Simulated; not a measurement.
## Run report: SbHCl (charge +1), single-point calculation

The run: single-point calculation of SbHCl, charge +1. Method and program: wB97X/STO-3G, RKS.

The geometry is that of the parent species in another charge or spin state. The geometry comes from this level: PBE0-D4/def2-TZVP.

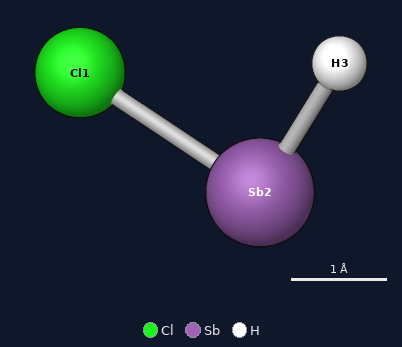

The input geometry (ball-and-stick view, seen at a tilt; atoms are numbered from 1 in the order of the input). Sticks mark near contacts.

### The input
```yaml
crystal:
  periodic: [false, false, false]
  atoms:
    - symbol: Cl
      position_ang: [1.433600, 0.355900, 0.815000]
    - symbol: Sb
      position_ang: [-0.627500, 0.630800, -0.272300]
    - symbol: H
      position_ang: [-0.817000, -1.051500, -0.556000]
basis:
  gaussian: {orbitals: STO-3G}
total_charge: 1
magnetization: {spin_polarized: false, initial_magnetization: 0}
hamiltonian: {xc: {name: wB97X}}
accuracy: high
```

Launch command:
```bash
dft run job.yaml --threads 1 --pin off --max-ram 2610MiB --events-out events.jsonl --progress --plain --runs-dir runs
```

### Output
```
Functional definition: wB97X
  name "wB97X"
  parameter omega = 0.3/bohr
  parameter cx = 0.157706
  parameter cx1 = 0.726479
  parameter cx2 = 1.04760
  parameter cx3 = -5.70635
  parameter cx4 = 13.2794
  parameter css1 = -4.33879
  parameter css2 = 18.2308
  parameter css3 = -31.7430
  parameter css4 = 17.2901
  parameter cos1 = 2.37031
  parameter cos2 = -11.3995
  parameter cos3 = 6.58405
  parameter cos4 = -3.78132
  exchange = spin_sum(e_x_unif_sr(omega)*poly(b97_u_x, 1 - cx, cx1, cx2, cx3, cx4)) + cx*exact_x_sr(omega)
      + exact_x_lr(omega)
  correlation = spin_sum(e_c_pw_same_spin*poly(b97_u_same, 1, css1, css2, css3, css4))
      + integral(e_c_pw_opposite_spin*poly(b97_u_opposite, 1, cos1, cos2, cos3, cos4))
470 factors; integrals over basis functions are off by at most 3.7e-8 eV
124 factors; integrals over basis functions are off by at most 1.5e-9 eV
mean field evaluation 1: about -182562.2364 eV, gradient 1.6e1 eV
mean field evaluation 2: about -182563.5633 eV, gradient 1.6e1 eV
mean field evaluation 4: about -182564.9348 eV, gradient 2.2e-1 eV
mean field evaluation 8: about -182564.8912 eV, gradient 6.1e-3 eV
mean field evaluation 16: about -182564.8912 eV, gradient 1.9e-7 eV
mean field -182564.89120586 eV, -6709.1360048874 hartree, gradient 3.5e-8 eV, S^2 0.000000; 0 other end points of the search recorded, 0 dependent functions left out
reference -182564.89120441 eV, -6709.1360048344 hartree; 34, 34 occupied and 3, 3 virtual orbitals, 470 factors
Total energy: -182564.89120441 eV, -6709.1360048344 hartree
```

### Key numbers

```json
{"quantity": "outcome", "value": "converged"}
{"quantity": "total energy", "value": "−6709.136005 hartree"}
{"quantity": "basis functions", "value": "37"}
{"quantity": "SCF solution under orbital rotations", "value": "stable"}
{"quantity": "hardware", "value": "1 thread of Arm Neoverse V1, 24 GiB of memory available, shared host"}
{"quantity": "wall time", "value": "7.2 s"}
{"quantity": "peak memory", "value": "0.25 GiB"}
```
